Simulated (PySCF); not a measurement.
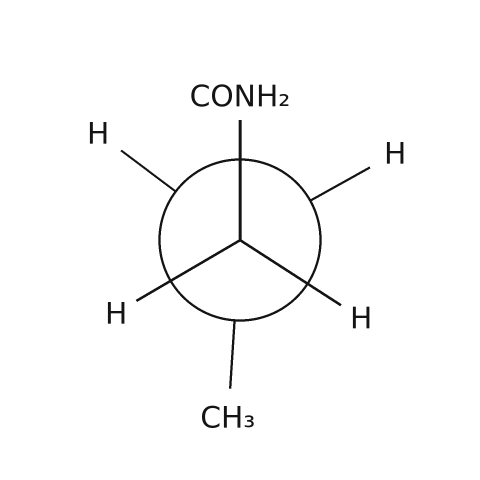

A Newman projection along the C–C bond, carbon in front; angles are drawn as computed, but eclipsed bonds slightly apart. The geometry was computed by an optimisation with PBE0-D3(BJ)/def2-SVP. No frequency run is at hand to confirm it as a minimum.

> Which molecule is it?

C4H9NO, CCCC(N)=O

> What is the torsion angle from the front CONH2 to the back CH3? The sign is positive where the front bond must turn clockwise to cover the back bond.

−176°, antiperiplanar (anti). The conformation about this bond is staggered.

Time and hardware: the PBE0-D3(BJ)/def2-SVP geometry optimisation behind this (15 atoms in its input) took 58 s of wall time on one thread (processor not recorded).
